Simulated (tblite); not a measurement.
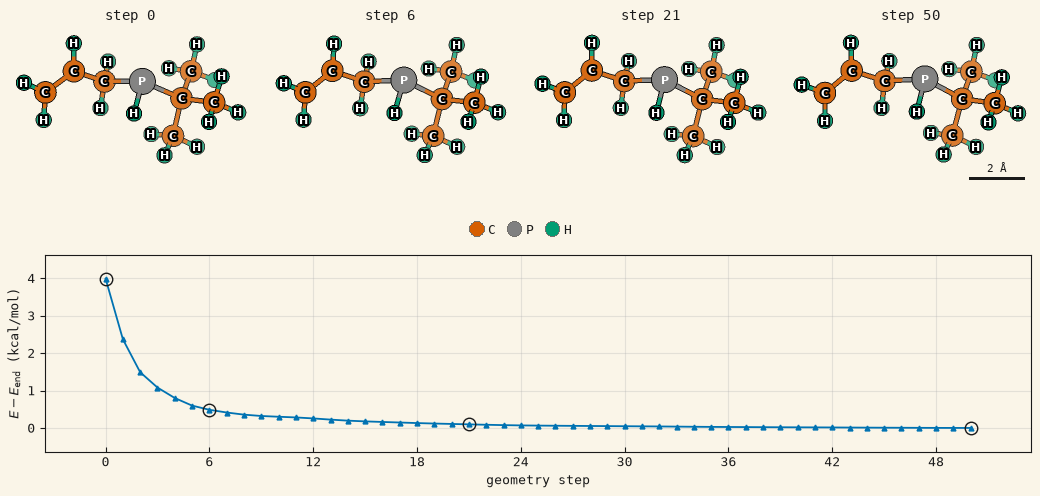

Frames of a relaxation of C₇H₁₅P, marked on the history of the run. A ball-and-stick model, seen at a tilt.

Theory: tblite 0.8.0, GFN2-xTB geometry optimisation, gas phase. 

### What happens along the run?

Over 50 geometry steps the energy falls by 3.99 kcal/mol. The largest moves after the best rigid fit, 0.14 Å, are those of P and H atoms. Largest moves by element: H 0.14 Å, P 0.14 Å, C 0.09 Å. Near-neighbour distances that change, for instance: C–P 1.833 → 1.874 Å, C–C 1.343 → 1.321 Å, C–C 1.547 → 1.526 Å, C–P 1.876 → 1.895 Å. Bond angles that change, for instance: C–C–P 101.1° → 108.6°, P–C–H 112.4° → 106.8°, C–P–H 98.7° → 94.7°. Cost: 0.41 s on 1 thread of Arm Neoverse V1, on a shared host. From step 0 to 6: the P atom moves most (0.07 Å), energy −3.50 kcal/mol. From step 6 to 21: an H atom moves most (0.09 Å), energy −0.39 kcal/mol. From step 21 to 50: an H atom moves most (0.07 Å), energy −0.10 kcal/mol.
